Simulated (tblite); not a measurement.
## Geometry relaxation of C5H10O2Si (part 3 of 3)

Continued. System: C5H10O2Si. Method: GFN2-xTB geometry optimisation, gas phase (tblite 0.8.0). It belongs to a series of runs on one base structure; here: terminal C group replaced by H.

Geometry of the input (Å):
```
C  2.4759  1.0335  -0.0768
C  1.0401  0.7594  -0.4047
C  0.4550  -0.4020  -0.1399
C  1.2132  -1.5042  0.4928
Si -1.3303  -0.5641  -0.6039
O  -2.2376  0.8820  -0.3017
C  -3.3932  0.9280  0.4395
O  -3.9126  -0.0837  0.9770
H  2.5131  2.1155  0.2246
H  2.8624  0.4145  0.7311
H  3.0253  0.9603  -1.0313
H  0.4605  1.5382  -0.8600
H  1.9712  -1.9560  -0.1522
H  0.4553  -2.3060  0.7015
H  1.6070  -1.1979  1.4915
H  -1.3647  -0.7309  -2.0628
H  -1.9571  -1.7416  -0.0240
H  -3.8924  1.8614  0.5876
```

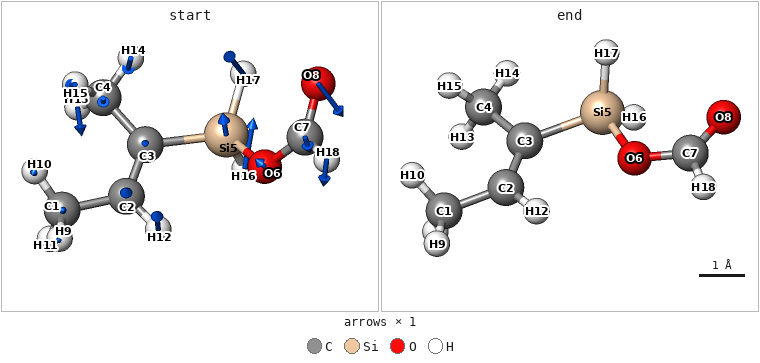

Before (left) and after (right) the relaxation, at one scale (ball-and-stick view, seen at a tilt). The blue arrows give the displacements, at true length. H17 moves most after the best rigid fit: 1.28 Å. By element the largest moves are H 1.28 Å, O 1.12 Å, Si 0.62 Å, C 0.51 Å. Among the contacts that change: O6–C7 1.374 → 1.305 Å, C7–O8 1.258 → 1.194 Å, Si5–O6 1.734 → 1.678 Å, C1–H9 1.124 → 1.087 Å. Among the angles that change: C3–Si5–O6 112.8° → 103.0°, O6–C7–H18 119.8° → 111.0°, H10–C1–H11 115.3° → 107.3°. Over 139 geometry steps the energy falls by 18.1 kcal/mol. The largest force component goes from 4.6 to 0.006 eV/Å. (Atoms are counted from 1 in the order of the input.)

**Key numbers**

| quantity | value |
| --- | --- |
| outcome | converged |
| total energy | −699.0399 eV |
| hardware | 1 CPU thread, shared host |
| wall time | 0.93 s |
| peak memory | 0.18 GiB |

Hardware used: one thread of Arm Neoverse V2. The machine was shared with other jobs.
